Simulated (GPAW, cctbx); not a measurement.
# ZnSe: does the functional change the density? PBE, LDA, revPBE and r²SCAN

ZnSe, cubic, space group F4̄3m (No. 216), with a = 5.737 Å. The same cell was run with PBE, LDA, revPBE and r²SCAN in GPAW, and the bars show how far three structure factors of the conventional cell lie from those by PBE. The geometry is the one relaxed with PBE. Core electrons are frozen as in free atoms, for r²SCAN as in those by PBE.

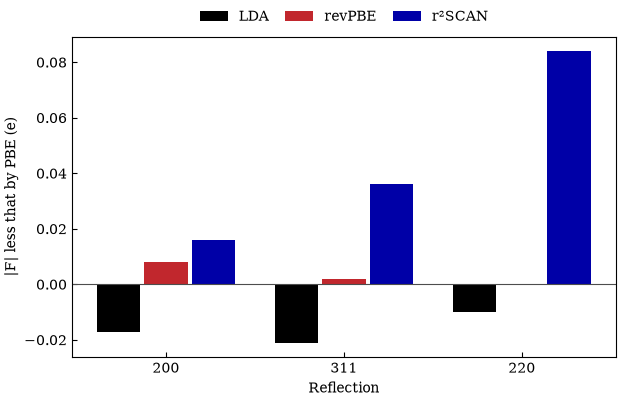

| functional | F(200) (e) | F(311) (e) | F(220) (e) |
| --- | --- | --- | --- |
| PBE | 12.250 | 125.970 | 190.113 |
| LDA | 12.233 | 125.949 | 190.103 |
| revPBE | 12.258 | 125.972 | 190.113 |
| r²SCAN | 12.266 | 126.006 | 190.197 |

The largest difference is 0.084 e, by r²SCAN on 220. For comparison, bonding itself changes |F| of 220 by −0.339 e with PBE, so the choice of functional is a small correction to it.

Values given without a source come from calculations.

What the underlying runs cost (ZnSe), on shared hosts:

| program | run | level | atoms | k-mesh | cutoff | hardware | runs | wall time |
| --- | --- | --- | --- | --- | --- | --- | --- | --- |
| GPAW | SCF and density | PBE | 2 | 6×6×6 | 450 eV | 4 MPI ranks of Arm Neoverse V2 | 1 | 3.8 s |
| cctbx | structure factors | – | – | – | – | 1 thread of Arm Neoverse V2 | 3 | 0.26 to 0.27 s each |
| GPAW | SCF and density | LDA | 2 | 6×6×6 | 450 eV | 4 MPI ranks of Arm Neoverse V2 | 1 | 3.6 s |
| GPAW | SCF and density | revPBE | 2 | 6×6×6 | 450 eV | 4 MPI ranks of Arm Neoverse V2 | 1 | 3.9 s |
| GPAW | SCF and density | r2SCAN | 2 | 6×6×6 | 450 eV | 4 MPI ranks of Arm Neoverse V2 | 1 | 6.2 s |

Each time is that of one step. Some steps read the files of earlier runs, which need not all be listed here.
